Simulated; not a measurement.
U⁵⁵⁺ (Z = 92, 37 electrons) in the configuration [Kr] 4d1 (4d3/2: 1). The calculation used the in-house radial solver at this level: Dirac Kohn-Sham, PBE, spin-unpolarised, spherical densities, finite nucleus.

```
Z 92
configuration [Kr] 4d1 5s0 5p0 4f0
relativity Dirac
functional pbe,pbe
spin unpolarised
j_filling energy
nucleus finite rms 5.8571 fm
c 137.035999084
```

Wanted: the large and small radial components of the 4d3/2 spinor.

The spinor has κ = 2: the large component has l = 2 and 1 radial node (r = 0.155 bohr), the small one has l = 1. The small component carries 0.40 % of the norm; ⟨r⟩ = 0.298 bohr and the eigenvalue is −3269 eV.

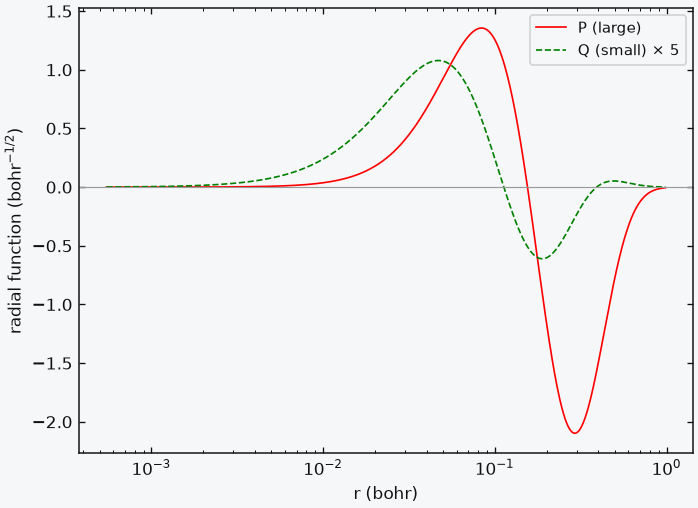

Time and hardware: the run behind this needed 0.09 s of wall time on one thread (processor not recorded).
